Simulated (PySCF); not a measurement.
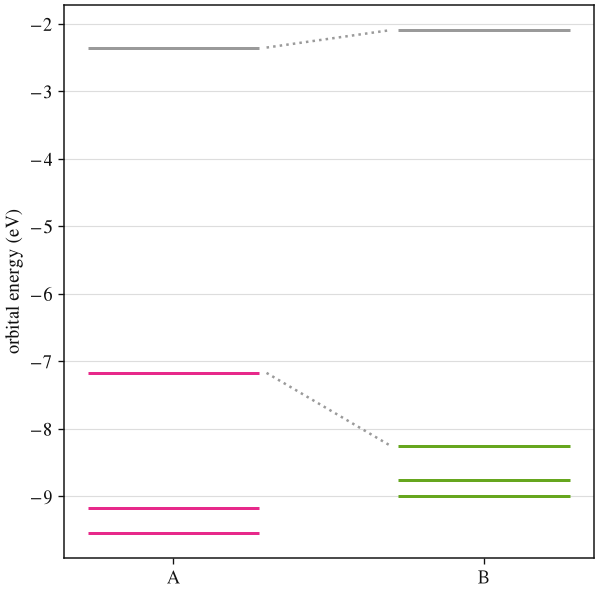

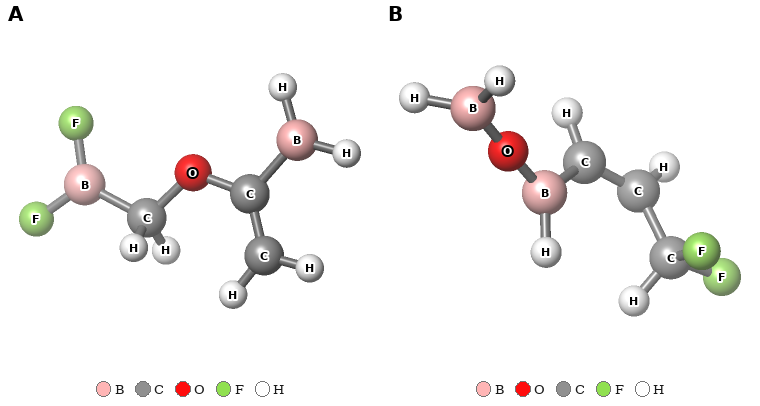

Related molecules: A is C₃H₆B₂F₂O, SMILES BC(=C)OCB(F)F; B is C₃H₆B₂F₂O, SMILES BOB/C=C\C(F)F. Frontier orbital energies, B3LYP/def2-SVPD in PySCF 2.14.0, at a GFN2-xTB geometry (no frequency check); drawn are at most three filled levels and, in grey, the LUMO with any level within 0.03 eV of it; dotted lines join the HOMOs and the LUMOs.

What does the change do to the frontier levels?

From A to B the HOMO falls by 1.08 eV and the LUMO rises by 0.26 eV, so the separation goes from 4.82 to 6.16 eV.

Limits of at least one run: one conformer of a flexible molecule; the tight-binding geometry is rougher than a DFT one and adds to the error.

Run times: two timed runs behind this (TDDFT B3LYP/def2-SVPD; inputs of 14 atoms) took 33 s of wall time each, on one thread of Arm Neoverse V1. The hosts were shared with other jobs, which can slow a run.
